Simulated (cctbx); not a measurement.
# What bonding does to the structure factors of LiNbO₃

LiNbO₃ (space group R3c, No. 161), with a = 5.194 Å and c = 13.991 Å. Static structure factors of the conventional cell, from a PBE density from GPAW (a 550 eV cutoff and 5 × 5 × 5 k-points), are set against those of free spherical atoms at the same places. The geometry is the one relaxed with PBE.

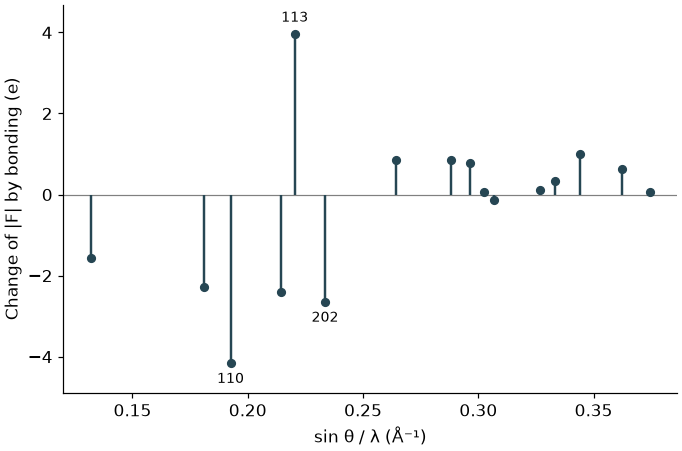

Among the reflections shown the largest change is on 110: |F| goes from 158.71 to 154.54 e, a change of −2.6 %.

```
reflection  d (Å)  free atoms (e)  crystal (e)  change (e)
    1 0 −2  3.784          221.10       219.52      −1.578
       104  2.761          192.20       189.92      −2.276
       110  2.597          158.71       154.54      −4.163
       006  2.332          131.54       129.12      −2.417
       113  2.269           74.63        78.59       3.957
       202  2.141          143.39       140.74      −2.653
    2 0 −4  1.892          209.89       210.74       0.844
       116  1.735          193.29       194.15       0.862
```

Values given without a source come from calculations.

Measured cost of this study's runs, whether or not they are used above (LiNbO3), on shared hosts:

| program | run | level | atoms | k-mesh | cutoff | hardware | wall time |
| --- | --- | --- | --- | --- | --- | --- | --- |
| GPAW | SCF and density | PBE | 10 | 5×5×5 | 550 eV | 8 MPI ranks of Arm Neoverse V2 | 17 s |
| cctbx | structure factors | – | – | – | – | 1 thread of Arm Neoverse V2 | 0.29 s |

Each time is that of one step. Some steps read the files of earlier runs, which need not all be listed here.
